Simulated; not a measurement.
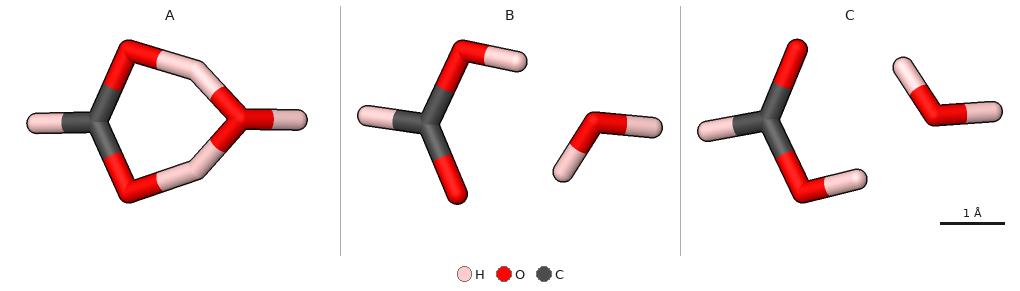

Three geometries of CH$_{4}$O$_{3}$: a saddle point and the two minima that it joins, in shuffled order. A stick model, seen at a tilt. Sticks join atoms that are closer than about 1.2 times the sum of their covalent radii (a little more with hydrogen).

Stationary points at PBE0-D4/def2-TZVP, single-point energies with CCSD(T)/CBS, BLYP-D4, PBE0-D4 (def2-TZVPP where no basis is named). The energies are electronic, without zero-point or thermal terms, and both ends are the minima reached downhill from the saddle, with any fragments still in contact. CCSD(T)/CBS stands for a frozen-core estimate: MP2 correlation extrapolated from def2-TZVPP and def2-QZVPP, CCSD(T) minus MP2 from the smaller set.

**Which frame is the transition state, what reaction does it lead through, and what barrier is to be expected?**

Frame A is the saddle point. From C over the saddle to B, bonds form: H–O (1.73 → 1.15 → 0.97 Å), H–O (1.97 → 1.29 → 0.99 Å). Bonds break: H–O (0.99 → 1.29 → 1.97 Å), H–O (0.97 → 1.15 → 1.73 Å). The saddle has one imaginary mode, 1360i cm⁻¹. With CCSD(T)/CBS the barrier is 0.67 eV from C and 0.67 eV from B, and B lies 0.00 eV below C.

```tsv
level	barrier from C (eV)	barrier from B (eV)	B less C (eV)
CCSD(T)/CBS	0.67	0.67	0.00
BLYP-D4	0.51	0.51	0.00
PBE0-D4	0.51	0.51	0.00
```

Wall time of the runs with 8 atoms in the input, where recorded: BLYP-D4/def2-TZVPP (3 runs), 0.95 to 1.1 s each; PBE0-D4/def2-TZVPP (3 runs), 1.2 to 1.4 s each; PBE0-D4/def2-TZVP vibrational analysis (3 runs), 28 to 47 s each. They ran on 2 threads (processor not recorded). The times give a sense of scale, and aren't a controlled comparison. The program was a development build.
